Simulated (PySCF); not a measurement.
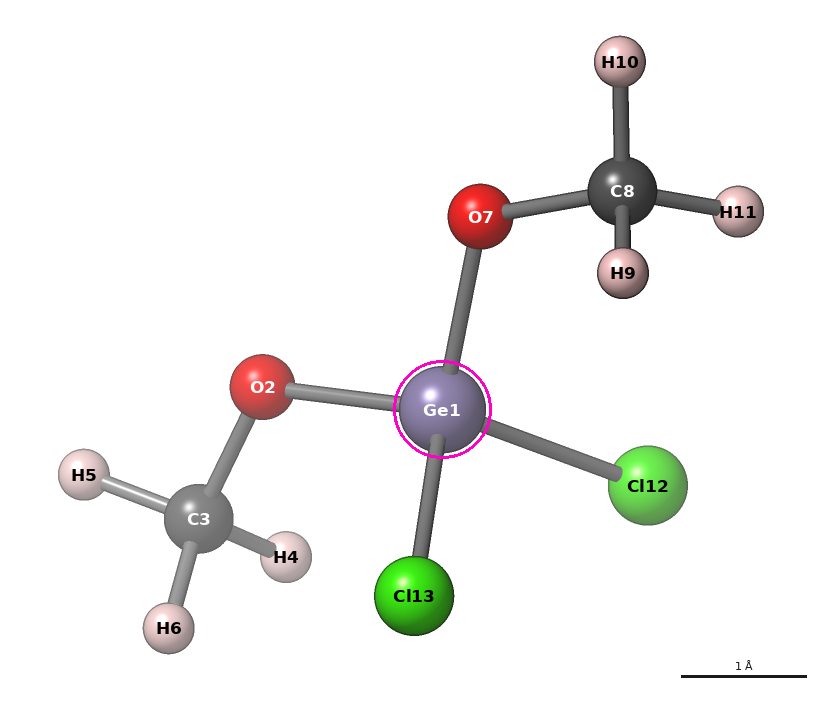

Orthographic view. Depth is shown by fading: the farther an atom, the more it takes the colour of the background. The computed structure is the end point of a PBE0-D3(BJ)/def2-SVP optimisation. No frequency run is at hand to confirm it as a minimum.

**Which atoms are bonded to the circled atom?**

The circled atom is Ge1; it is bonded to O2, O7, Cl12, Cl13.

**Of Ge1 and Cl13, which is nearer the viewer?**

Cl13; the bond to Ge1 points away from the viewer, so it looks shorter than its 2.14 Å.

**Which two atoms are farthest apart in space?**

H5 and H10, 6.79 Å.

**Which atom is nearest the viewer?**

H9, 2.5 Å in front of the mean position.

Cost: the PBE0-D3(BJ)/def2-SVP geometry optimisation behind this took 8.5 min of wall time on one thread of Intel Xeon at 2.5 GHz. Shared host.
